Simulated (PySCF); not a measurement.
**C2H5NO (Acetaldoxime): levels of theory compared**

Wanted: a comparison of 6 runs (B2PLYP/def2-SVP, BHLYP/def2-SVP, BLYP/def2-SVP, CAM-B3LYP/def2-SVP, M06-2X/def2-SVP, TPSS/def2-SVP) of C2H5NO (Acetaldoxime). The job is set up through a Python script.

The results are computed with PySCF 2.14.0.

2 further runs of the same task are left out: 2 set aside as unsound or not needed.

**1. The system as given**

C2H5NO has 9 atoms, charge 0, and is taken as a singlet. SMILES: `C/C=N/O`. The coordinates come from a PBE0-D4/def2-TZVP relaxation. This is one conformer, not always the lowest.

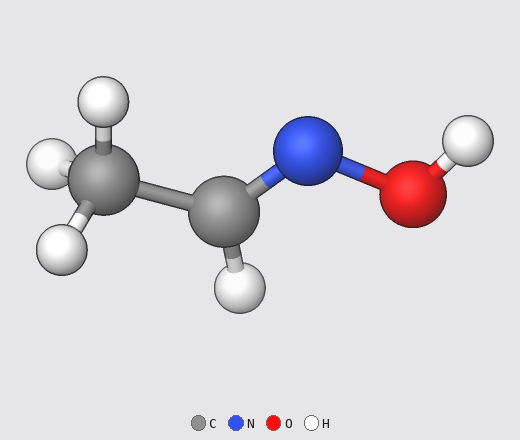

Viewed from a chosen angle; carbon grey, nitrogen blue, oxygen red, hydrogen white.

**2. The energy at B2PLYP/def2-SVP (run 1)**

The input, input.py:

```python
from pyscf import gto, dft, mp

mol = gto.Mole()
mol.atom = [
    ('C', (-0.999280, 0.587920, 0.688160)),
    ('C', (-0.158930, -0.219510, -0.230580)),
    ('N', (1.101880, -0.122630, -0.187900)),
    ('O', (1.712900, -0.949740, -1.116540)),
    ('H', (-1.619700, -0.060530, 1.313900)),
    ('H', (-0.373670, 1.207730, 1.329990)),
    ('H', (-1.679180, 1.232480, 0.123170)),
    ('H', (-0.631750, -0.898110, -0.944170)),
    ('H', (2.647720, -0.777630, -0.976020)),
]
mol.verbose = 4
mol.max_memory = 1860
mol.basis = 'def2-svp'
mol.build()

mf = dft.RKS(mol, xc='0.53*HF + 0.47*B88, 0.73*LYP')
mf.conv_tol = 1e-10
mf.grids.level = 5
mf.kernel()
if not mf.converged:
    mf = mf.newton().run(mf.mo_coeff, mf.mo_occ)

pt = mp.MP2(mf, frozen=4).run()
e_tot = mf.e_tot + 0.27 * pt.e_corr
print('PT2 part  %.8f' % (0.27 * pt.e_corr))
print('E(%s) = %.9f' % ('B2PLYP', e_tot))
```

On the command line:

```bash
$ OMP_NUM_THREADS=1 python input.py
```

What it wrote:

```text
PySCF version 2.14.0

[... 81 lines left out ...]
converged SCF energy = -208.554374894408
[... 1 line left out ...]
******** <class 'pyscf.mp.mp2.RMP2'> ********
nocc = 12, nmo = 77
frozen orbitals 4
E(RMP2) = -209.32375197692  E_corr = -0.769377082511637
E(SCS-RMP2) = -209.312227685856  E_corr = -0.757852791447116
E_corr(same-spin) = -0.190845816423286
E_corr(oppo-spin) = -0.578531266088351
PT2 part  -0.20773181
E(B2PLYP) = -208.762106707
```

Wall time 29 s (1 thread of Arm Neoverse V1, shared host); peak memory 0.4 GiB.

**3. A single-point energy at BHLYP/def2-SVP (run 2)**

The input, mol.xyz:

```xyz
9

C     -0.999280     0.587920     0.688160
C     -0.158930    -0.219510    -0.230580
N      1.101880    -0.122630    -0.187900
O      1.712900    -0.949740    -1.116540
H     -1.619700    -0.060530     1.313900
H     -0.373670     1.207730     1.329990
H     -1.679180     1.232480     0.123170
H     -0.631750    -0.898110    -0.944170
H      2.647720    -0.777630    -0.976020
```

The input, job.py:

```python
# Acetaldoxime
from pyscf import gto, dft

molecule = gto.Mole()
molecule.atom = 'mol.xyz'
molecule.max_memory = 1860
molecule.verbose = 4
molecule.basis = 'def2-svp'
molecule.build()

mf = dft.RKS(molecule)
mf.xc = 'bhandhlyp'
mf.conv_tol = 1e-10
mf.grids.level = 5
mf.kernel()
if not mf.converged:
    mf = mf.newton().run(mf.mo_coeff, mf.mo_occ)

e_final = mf.e_tot
print(f'total energy: {e_final:.8f} hartree')
```

On the command line:

```bash
$ OMP_NUM_THREADS=1 python job.py
```

What it wrote:

```text
PySCF version 2.14.0

[... 79 lines left out ...]
converged SCF energy = -208.848777001344
total energy: -208.84877700 hartree
```

Run time: 23 s. Hardware: 1 thread of Arm Neoverse V1, shared host; peak memory 0.4 GiB.

Runs 3 to 5 aren't shown in full; the table further down has their settings and results.

**4. A single-point energy at TPSS/def2-SVP (run 6)**

The input, run.py:

```python
# Acetaldoxime
from pyscf import gto, dft

mol = gto.Mole()
mol.atom = '''
C     -1.888366     1.111008     1.300434
C     -0.300334    -0.414814    -0.435733
N      2.082251    -0.231737    -0.355080
O      3.236912    -1.794748    -2.109955
H     -3.060789    -0.114385     2.482911
H     -0.706134     2.282279     2.513317
H     -3.173190     2.329050     0.232758
H     -1.193834    -1.697182    -1.784223
H      5.003466    -1.469508    -1.844410
'''
mol.basis = 'def2-svp'
mol.unit = 'bohr'
mol.charge = 0
mol.verbose = 3
mol.max_memory = 1860
mol.build()

ks = dft.RKS(mol)
ks.xc = 'tpss'
ks.grids.level = 5
ks.conv_tol = 1e-10
ks.kernel()
if not ks.converged:
    ks = ks.newton().run(ks.mo_coeff, ks.mo_occ)

etot = ks.e_tot
print('E = %.10f Eh' % etot)
```

On the command line:

```bash
$ OMP_NUM_THREADS=1 python run.py
```

What it wrote:

```text
converged SCF energy = -209.010880685582
E = -209.0108806856 Eh
```

Run time: 68 s. Hardware: 1 thread of Arm Neoverse V1, shared host; peak memory 0.44 GiB.

**5. All runs side by side**

```
run               level  frozen core orbitals  energy (Eh)  dipole moment (D)  HOMO energy (eV)  LUMO energy (eV)  wall time
  1     B2PLYP/def2-SVP                     4  -208.762107               0.67             -8.41              2.01       29 s
  2      BHLYP/def2-SVP                     –  -208.848777               0.67             -8.48              1.65       23 s
  3       BLYP/def2-SVP                     –  -208.906239               0.28             -5.56             -0.47       27 s
  4  CAM-B3LYP/def2-SVP                     –  -208.878658               0.52             -8.53              1.70       39 s
  5     M06-2X/def2-SVP                     –  -208.875991               0.58             -8.61              1.49       67 s
  6       TPSS/def2-SVP                     –  -209.010881               0.35             -5.80             -0.50       68 s
```

**6. Outcome**

```
            quantity          value
 run 6: total energy  -209.01088 Eh
run 6: dipole moment         0.35 D
  run 6: HOMO energy       -5.80 eV
  run 6: LUMO energy       -0.50 eV
run 6: HOMO–LUMO gap        5.30 eV
```

What this shows: The dipole moment (its size) runs from 0.28 D (BLYP/def2-SVP) to 0.67 D (B2PLYP/def2-SVP). A double hybrid's value is that of its SCF part. The HOMO–LUMO gap runs from 5.08 eV (BLYP/def2-SVP) to 10.42 eV (B2PLYP/def2-SVP). Totals of different functionals can't be ranked against each other. All runs together took 4.2 min, the longest 68 s.
